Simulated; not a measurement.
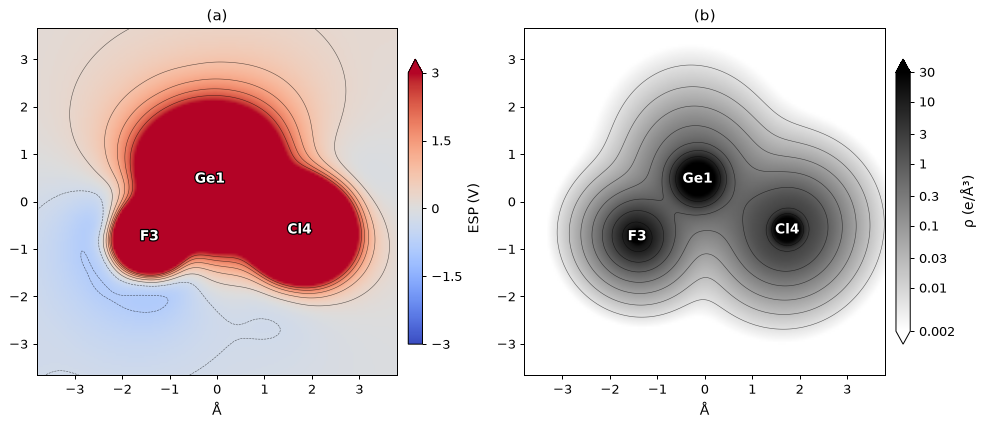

Figure. Cl2FGeH. (a) electrostatic potential; (b) electron density on the plane of atoms F3, Ge1 and Cl4.

Computed with RKS BLYP-D4/def2-mTZVP.

```xyz
5

Ge    0.1822    0.0000    0.2279
H     0.1845    0.0000    1.7660
F     1.8452    0.0000   -0.3452
Cl   -0.7635    1.7758   -0.5819
Cl   -0.7635   -1.7758   -0.5819
```

Question: Interpret the plot.

Answer:
- The plane passes through Ge, F and Cl nuclei.
- Ge–F (1.76 Å): the density is about 0.91 e/Å³ at the midpoint.
- Ge–Cl (2.17 Å): ρ at the midpoint is about 0.74 e/Å³.
- Outside the dense part of the molecule the potential is most negative (−0.9 V) near F3.

Timing: the BLYP-D4/def2-mTZVP relaxation behind this (5 atoms in its input) took 5.4 s (wall time) on 4 threads of Arm Neoverse V2, with a peak memory of 0.15 GiB. The host was shared with other jobs. The program was a development build.
